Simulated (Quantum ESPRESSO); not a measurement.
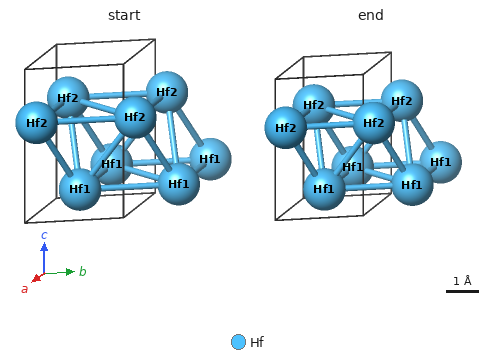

The structure of crystalline Hf (a generated structure, set up in P6_3/mmc) before (left) and after (right) a relaxation, at one scale.

A ball-and-stick model of the cell of the calculation, repeated 2 × 2 × 1 with one cell outlined, seen slightly off an axis.

The run lets cell and atoms move.

Level of theory: Quantum ESPRESSO 7.5, Kohn-Sham DFT of a periodic cell, LDA, GBRV 1.5 LDA.

Input file:
```
&CONTROL
  calculation = 'vc-relax'
  prefix = 'pwscf'
  outdir = './tmp'
  pseudo_dir = './pseudo'
  tprnfor = .true.
  tstress = .true.
  disk_io = 'low'
  nstep = 40
  forc_conv_thr = 0.0004
  etot_conv_thr = 1d-05
/
&SYSTEM
  ibrav = 0
  nat = 2
  ntyp = 1
  ecutwfc = 45
  ecutrho = 360
  nbnd = 19
  occupations = 'smearing'
  smearing = 'gaussian'
  degauss = 0.00734986
/
&ELECTRONS
  conv_thr = 4d-10
  electron_maxstep = 120
  mixing_beta = 0.5
/
&IONS
  ion_dynamics = 'bfgs'
/
&CELL
  cell_dynamics = 'bfgs'
  press = 450
  press_conv_thr = 0.3
/
ATOMIC_SPECIES
Hf   178.4900 hf_lda_v1.uspp.F.UPF
CELL_PARAMETERS angstrom
   3.1975000000    0.0000000000    0.0000000000
  -1.5987500000    2.7691162286    0.0000000000
   0.0000000000    0.0000000000    5.0500000000
ATOMIC_POSITIONS crystal
Hf     0.3333333333    0.6666666667    0.2500000000
Hf     0.6666666667    0.3333333333    0.7500000000
K_POINTS automatic
21 21 12 0 0 0
```

Launched with:
```bash
OMP_NUM_THREADS=1 pw.x -in pw.in > pw.out
```

> What changed between the two?

Over 7 geometry steps the energy rises by 505 meV per atom. With the target pressure of 45 GPa, the enthalpy E + pV changes by −1190 meV per atom. All forces vanish by symmetry, so only the cell relaxes. The pressure goes from −7.49 to 45.00 GPa. The atoms keep their places relative to the cell (all moves are under 0.005 Å). The drawn cell changes as follows: a = b 3.197 → 2.850 Å (−10.9 %), c 5.050 → 4.641 Å (−8.1 %); the volume changes by −27.0 %. Some distances before and after: Hf1–Hf1 3.197 → 2.850 Å, Hf1–Hf2 3.128 → 2.845 Å. The space group stays P6_3/mmc (No. 194).

Run time: a run of the LDA cell relaxation behind this (2 atoms in its input) took 28 min (wall time) on one thread of AMD EPYC 7571. The host was shared, so the time is rough.
